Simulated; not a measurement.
Given this structure, the input geometry of an electronic-structure calculation (not necessarily at equilibrium); the starting structure was generated, so it need not be a known form of this composition, written in its standard cell:

```
CELL_PARAMETERS angstrom
3.40046 0.00000 0.00000
-1.70023 2.94489 0.00000
0.00000 0.00000 10.91044
ATOMIC_POSITIONS crystal
Lu 0.00000 0.00000 0.00000
Lu 0.00000 0.00000 0.50000
Lu 0.33333 0.66667 0.25000
Lu 0.66667 0.33333 0.75000
```

> Predict the [101] zone-axis pattern (200 kV, kinematic, B = 0.5 Å²).

The spots form a centred rectangular net whose two shortest vectors correspond to d = 2.94 Å and 2.84 Å, 61.1° apart. They are 0 1 0 and 1 0 -1. The pattern has symmetry 2mm. A glide plane extinguishes reflections such as 1 -2 -1, 1 1 -1; reflections such as 3 -3 -3, 3 0 -3 are allowed by the space group but vanish because the atoms sit on special positions; reflections such as 2 -1 -2 are allowed by the space group alone, but for these atoms absent or too weak to see.

Strongest reflections with d > 0.90 Å, one of each family (|F|² from tabulated Gaussian fits of the electron scattering factors, times a small damping for the curvature of the Ewald sphere):

```
   hkl  d (Å)  I (strongest = 100)
1 0 -1  2.843                  100
2 0 -2  1.422                   88
 0 3 0  0.982                   63
2 1 -2  1.091                   47
 0 1 0  2.945                   35
1 2 -1  1.107                   16
```

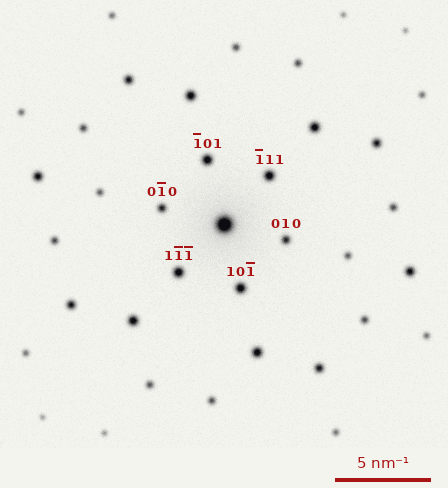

Calculated pattern, seen from the source side with [101] pointing towards the source.

Run time: the calculation behind this (4 atoms in its input) took 15 s of wall time on 2 threads (processor not recorded). The program was a development build.
